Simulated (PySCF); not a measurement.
```xyz
23

C    -2.7983   -1.3410    0.5149
C    -2.5110    0.1436    0.3101
Si   -0.6926    0.5271   -0.1031
N    -0.3549   -0.0618   -1.6881
N    -0.1976    2.1815   -0.1611
O     0.1533   -0.1505    1.1266
Si    1.5690   -0.6094    1.7340
O     2.7822   -0.3769    0.6862
Si    3.3735    0.1305   -0.7283
H    -3.8359   -1.4995    0.8059
H    -2.1555   -1.7432    1.2940
H    -2.6134   -1.8979   -0.4006
H    -2.7961    0.6782    1.2174
H    -3.1511    0.5244   -0.4857
H     0.5477    0.1550   -2.0798
H    -0.6041   -1.0116   -1.9091
H    -0.6553    2.7874   -0.8206
H    -0.0698    2.6580    0.7161
H     1.8581    0.2295    2.8893
H     1.4885   -2.0480    1.9541
H     2.7719    1.4083   -1.1053
H     3.0770   -0.8977   -1.7324
H     4.8098    0.2410   -0.4784
```

Geometry: GFN2-xTB.

Level of theory: PBE0/pcSseg-1, SCF density, gas phase, non-relativistic in PySCF 2.14.0.

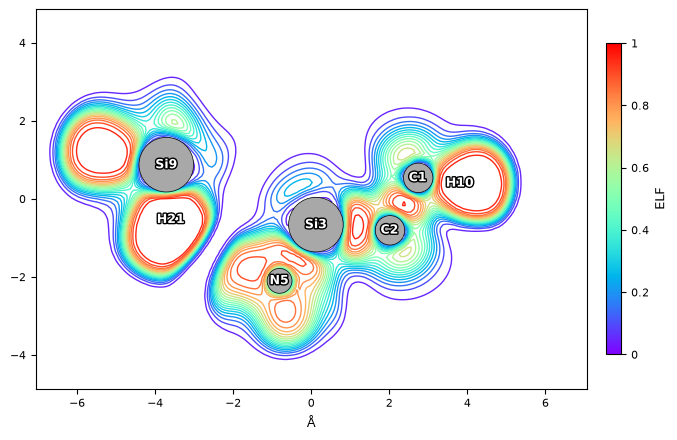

C2H14N2O2Si3 (SMILES CC[Si](N)(N)O[SiH2]O[SiH3]). Electron localisation function on the plane of atoms C1, C2 and Si3. Grey discs cover the atomic cores.

### Read the bonding off the picture.

- The plane passes through C, Si, N and H nuclei.
- C–C (1.53 Å): the ELF peaks at about 0.95 between the atoms (localised, covalent bonding).
- Si–N (1.73 Å): the ELF peaks at about 0.90 between the atoms (a polar covalent bond).
- C–Si (1.90 Å): the ELF peaks at about 1 between the atoms, as expected for a covalent bond.
- C–H (1.09 Å): the ELF climbs to about 1 towards the hydrogen, as it does in any bond to H; an ordinary covalent bond to hydrogen.
- Si–H (1.46 Å): the ELF climbs to about 1 towards the hydrogen.

Cost: the PBE0/pcSseg-1 NMR shielding run behind this (23 atoms in its input) took 2.3 min (wall time) on one thread of Arm Neoverse N1, with a peak memory of 1.1 GiB. The host was shared with other jobs.
